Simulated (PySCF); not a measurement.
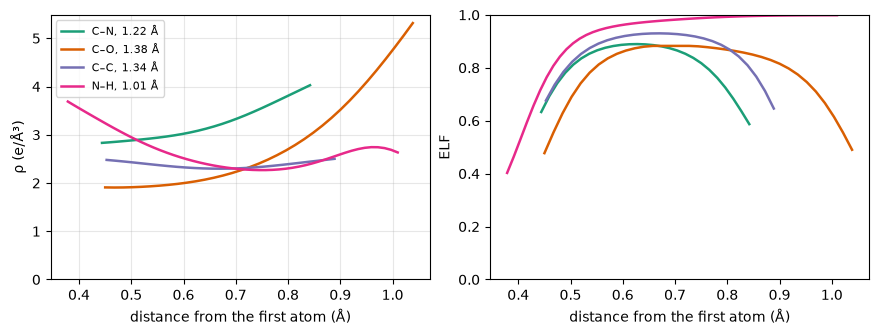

Figure. C₅H₇NO (charge +1, doublet). Electron density and electron localisation function along straight lines between neighbouring atoms. The curves leave out the atomic cores.

Geometry: GFN2-xTB.

Computed with UKS B3LYP, pcH-1 on C H N O, non-relativistic, mean-field spin-orbit, GIAO (PySCF).

```xyz
14

N     2.4687   -0.7006    0.4533
C     1.7679    0.1531   -0.0760
C     0.3432    0.4504    0.4993
C    -0.4557   -0.7908    0.6668
C    -1.5745   -0.6753   -0.0650
C    -1.5764    0.6474   -0.7265
O    -0.3971    1.2891   -0.3172
H     3.4012   -0.9898    0.1952
H     1.9862    0.8018   -0.9277
H     0.5841    0.9645    1.4464
H    -0.1191   -1.6197    1.2597
H    -2.3713   -1.3876   -0.1682
H    -2.4414    1.2664   -0.4351
H    -1.6166    0.5907   -1.8270
```

What can be read from the curves?

C–N (1.22 Å): the density is about 3 e/Å³ at the midpoint; the ELF peaks at about 0.90 between the atoms (a short, multiple covalent bond).
C–O (1.38 Å): ρ at the midpoint is about 2.2 e/Å³, with its minimum of 1.9 e/Å³ about 0.5 Å from C; the ELF peaks at about 0.90 between the atoms, as expected for a shared but strongly polarised pair.
C–C (1.34 Å): the density is about 2.3 e/Å³ at the midpoint; the ELF peaks at about 0.95 between the atoms; a short, multiple covalent bond.
N–H (1.01 Å): the density is about 2.9 e/Å³ at the midpoint; the ELF climbs to about 1 towards the hydrogen, as it does in any bond to H; an ordinary covalent bond to hydrogen.

Timing: the PySCF run behind this (14 atoms in its input) took 43 s of wall time on one thread of Arm Neoverse V2, with a peak memory of 0.98 GiB. The host was shared with other jobs.
